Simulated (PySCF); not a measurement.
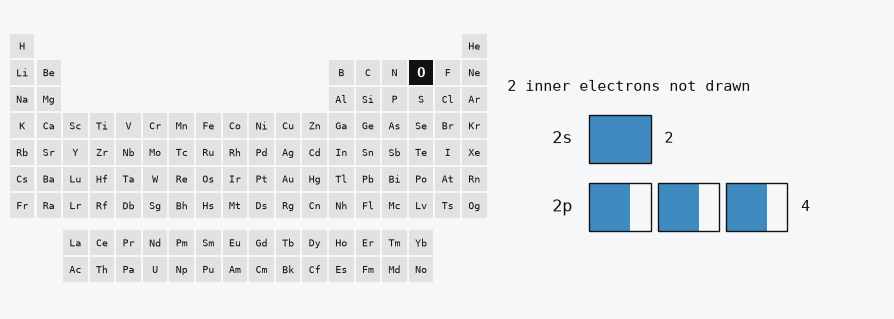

Left, the place of oxygen in the periodic table; right, the outer shells of the nominal configuration: a box for each of the 2l + 1 orbitals, shaded by the share of the shell that is filled, with the electron count at the right.

# Atomic calculation, with input and output: O

- system: O, configuration 1s2 2s2 2p4, multiplicity 3.
- method: unrestricted HF, 6-31G*, non-relativistic, point nucleus (PySCF)

Input:
```python
from pyscf import gto, scf, dft, mp, cc
import basis_set_exchange as bse
mol = gto.M(atom="O 0 0 0", charge=0, spin=2, symmetry="D2h",
            basis=gto.basis.parse(bse.get_basis("6-31G*", elements=["O"], fmt="nwchem", header=False)))
mf = scf.UHF(mol)
mf.irrep_nelec = {'Ag': (2, 2), 'B1u': (1, 0), 'B2u': (1, 1), 'B3u': (1, 0)}
mf.kernel()
```

The script is an equivalent of what the driver set up; the driver computed the properties (radii, ⟨L²⟩, response) afterwards. It also set what the script leaves out: max_cycle = 3, guess = 1e. It held the occupations shell by shell, which the script's counts by irreducible representation don't always enforce.

Hardware: 1 thread of Arm Neoverse N1, 77 GiB of memory available, shared host.

Launched within a batch (the task file carries these settings):
```bash
OMP_NUM_THREADS=1 python <driver script> TASK.json OUT
```

Log (extracts):
```
damping factor = 0
level_shift factor = 0
DIIS = <class 'pyscf.scf.diis.CDIIS'>
diis_start_cycle = 1
diis_space = 10
diis_damp = 0
SCF conv_tol = 1e-09
SCF conv_tol_grad = None
number electrons alpha = 5  beta = 3
irrep_nelec {'Ag': (2, 2), 'B1g': (0, 0), 'B2g': (0, 0), 'B3g': (0, 0), 'B1u': (1, 0), 'B2u': (1, 1), 'B3u': (1, 0)}
alpha HOMO (B2u) = 0.0974450621198978  LUMO (B3u) = 1.3136421005651
  HOMO = 0.171405529865  LUMO = 0.520107346057  gap/eV = 9.48866
cycle= 1 E= -74.6677105117257  delta_E= -2.4  |g|= 0.543  |ddm|= 2.77
alpha HOMO (B2u) = -0.75888837466459  LUMO (B3u) = 0.925212508899672
  HOMO = -0.653159620453  LUMO = -0.0365931010189  gap/eV = 16.77763
cycle= 2 E= -74.776026463918  delta_E= -0.108  |g|= 0.134  |ddm|= 0.495
alpha HOMO (B2u) = -0.602989932474553  LUMO (B1u) = 1.03460967860083
  HOMO = -0.509948253731  LUMO = 0.127885505388  gap/eV = 17.35634
cycle= 3 E= -74.7831418909749  delta_E= -0.00712  |g|= 0.00781  |ddm|= 0.103
SCF not converged.
SCF energy = -74.7831418909749 after 3 cycles  <S^2> = 2.00597  2S+1 = 3.0039774
```

Outcome:

```
                                             quantity               value
                                              outcome       not converged
                                         total energy  −74.783142 hartree
                                       kinetic energy   74.706676 hartree
−E/T (1 by the virial theorem at the basis-set limit)              1.0010
                                                 ⟨S²⟩               2.006
                                                 ⟨L²⟩                2.01
                                       SCF iterations                   3
```

Diagnosis:

The input is odd on purpose: too few SCF iterations. The run did not meet its convergence test in 3 iterations, so its last values are not results.

Run time: the PySCF run behind this lasted 0.08 s of wall time on one thread of Arm Neoverse N1. The machine was shared with other jobs.
